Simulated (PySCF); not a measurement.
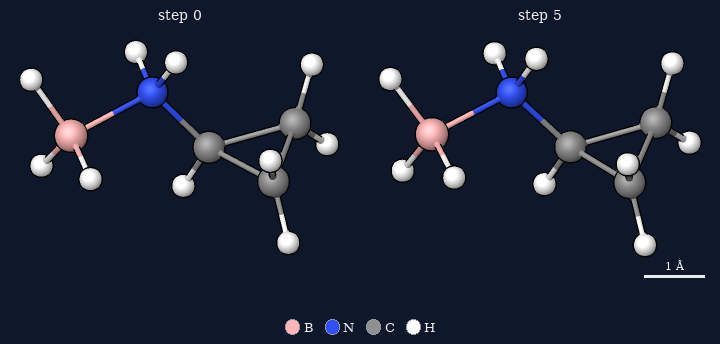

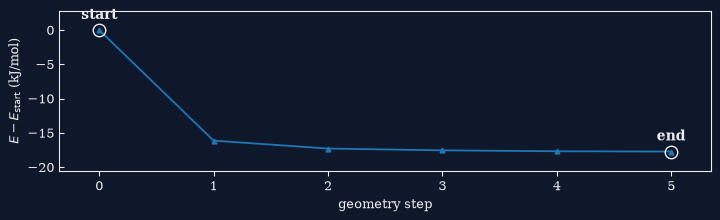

First and last geometry of a relaxation of C3H10BN, with the history of the run. The picture is a ball-and-stick view, seen at a tilt.

The start comes from GFN2-xTB. Its atoms were then displaced at random by about 0.01 Å.

All numbers below come from PBE0-D3(BJ)/def2-SVP geometry optimisation, gas phase (PySCF). 

### What do the curves and the structures tell?

It converged. The atom that moves furthest after the best rigid fit is an H atom (0.12 Å). Largest moves by element: H 0.12 Å, C 0.07 Å, B 0.04 Å, N 0.02 Å. Near-neighbour distances that change, for instance: B–H 1.165 → 1.224 Å, C–C 1.531 → 1.486 Å, B–H 1.183 → 1.226 Å, C–H 1.055 → 1.093 Å. Among the angles between lasting bonds that change: C–C–H 113.9° → 117.3°, H–B–H 115.4° → 113.2°, B–N–C 113.1° → 115.3°. The energy falls by 17.7 kJ/mol in 5 geometry steps.

Run time: the PBE0-D3(BJ)/def2-SVP geometry optimisation behind this (15 atoms in its input) took 29 s of wall time on one thread of Arm Neoverse V2, with a peak memory of 0.51 GiB. The host was shared with other jobs.
